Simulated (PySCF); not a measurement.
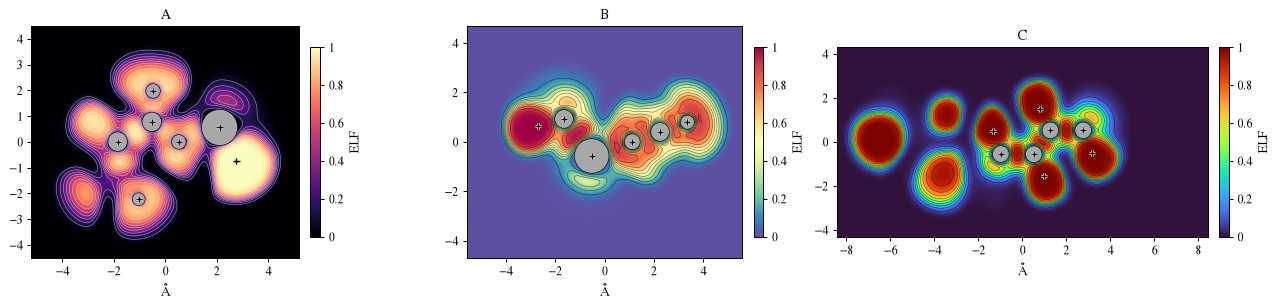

The electron localisation function of 3 systems, each on a plane through atoms (crosses mark nuclei in the plane; grey discs cover the cores).

Computed with PBE0/pcSseg-1, SCF density, gas phase, non-relativistic in PySCF 2.14.0.

System 1: C3H5F3O2Si (SMILES O=C(CC(F)(F)F)O[SiH3]), the plane of atoms C3, C2 and O8. Geometry: GFN2-xTB.

```json
{"atom": "O", "x (Å)": "0.4909", "y (Å)": "1.7136", "z (Å)": "-1.0582"}
{"atom": "C", "x (Å)": "0.1114", "y (Å)": "0.8289", "z (Å)": "-0.3449"}
{"atom": "C", "x (Å)": "-1.3095", "y (Å)": "0.7835", "z (Å)": "0.2221"}
{"atom": "C", "x (Å)": "-1.7657", "y (Å)": "-0.6250", "z (Å)": "0.5497"}
{"atom": "F", "x (Å)": "-3.0791", "y (Å)": "-0.6487", "z (Å)": "0.8390"}
{"atom": "F", "x (Å)": "-1.5918", "y (Å)": "-1.4745", "z (Å)": "-0.4697"}
{"atom": "F", "x (Å)": "-1.1427", "y (Å)": "-1.1486", "z (Å)": "1.6098"}
{"atom": "O", "x (Å)": "0.8521", "y (Å)": "-0.1777", "z (Å)": "0.0413"}
{"atom": "Si", "x (Å)": "2.4378", "y (Å)": "-0.4098", "z (Å)": "-0.4533"}
{"atom": "H", "x (Å)": "-1.3424", "y (Å)": "1.3770", "z (Å)": "1.1392"}
{"atom": "H", "x (Å)": "-1.9968", "y (Å)": "1.2228", "z (Å)": "-0.5033"}
{"atom": "H", "x (Å)": "3.2136", "y (Å)": "0.7470", "z (Å)": "-0.0231"}
{"atom": "H", "x (Å)": "2.4328", "y (Å)": "-0.5631", "z (Å)": "-1.9019"}
{"atom": "H", "x (Å)": "2.6887", "y (Å)": "-1.6261", "z (Å)": "0.3012"}
```

System 2: C4H9NOSi (Si(NCO)Me3), the plane of atoms N2, Si1 and C5. Geometry: PBE0-D3(BJ)/def2-SVP.

```xyz
16

Si   -0.0040   -0.0028   -0.0557
N     0.0234   -0.0042    1.6854
C     0.0456   -0.0036    2.8801
O     0.0676   -0.0032    4.0512
C     1.7715    0.0368   -0.6448
H     1.8190    0.0467   -1.7454
H     2.3230   -0.8465   -0.2876
H     2.2890    0.9345   -0.2728
C    -0.9371    1.5237   -0.6042
H    -0.9846    1.5772   -1.7035
H    -0.4441    2.4379   -0.2394
H    -1.9681    1.5157   -0.2182
C    -0.8718   -1.5662   -0.6071
H    -1.9017   -1.6005   -0.2194
H    -0.3417   -2.4605   -0.2454
H    -0.9206   -1.6187   -1.7066
```

System 3: C6H14SSi, the plane of atoms C1, C2 and H12. Geometry: GFN2-xTB.

```
atom    x (Å)    y (Å)    z (Å)
   C  -4.1366   0.5696   0.2643
   C  -2.7594  -0.0033   0.2380
   C  -1.9342   0.0572  -0.7936
   C  -0.5583  -0.5303  -0.8118
   C   0.4936   0.5622  -0.9724
   S   2.1935  -0.0947  -1.0904
   C   2.4739  -0.6043   0.6333
  Si   4.2805  -1.1610   0.8670
   H  -4.2270   1.3018   1.0664
   H  -4.8654  -0.2181   0.4542
   H  -4.3781   1.0508  -0.6799
   H  -2.4517  -0.5087   1.1453
   H  -2.2350   0.5660  -1.7005
   H  -0.4654  -1.2281  -1.6489
   H  -0.3829  -1.0813   0.1143
   H   0.3418   1.1084  -1.9031
   H   0.4655   1.2653  -0.1384
   H   1.7815  -1.4122   0.8640
   H   2.2367   0.2483   1.2684
   H   5.1666  -0.0442   0.5489
   H   4.5439  -2.3049  -0.0026
   H   4.4062  -1.5423   2.2768
```

**Match each panel to its system.**

Panel A is system 1, C3H5F3O2Si: the plane holds O, C, F, Si and H. C–O (1.20 Å): the ELF peaks at about 0.85 between the atoms; a short, multiple covalent bond. Panel B is system 2, C4H9NOSi: the plane holds Si, N, C, O and H. C–O (1.17 Å): the ELF peaks at about 0.85 between the atoms; a multiple bond. Panel C is system 3, C6H14SSi: the plane holds C and H. C–C (1.32 Å): the ELF peaks at about 0.90 between the atoms: a multiple bond.

Time and hardware: 3 timed runs behind this (PBE0/pcSseg-1 NMR shielding; inputs of 14 to 22 atoms) needed 72 s to 2.4 min of wall time each, on one thread of Intel Xeon at 2.5 GHz. The hosts were shared with other jobs, which can slow a run.
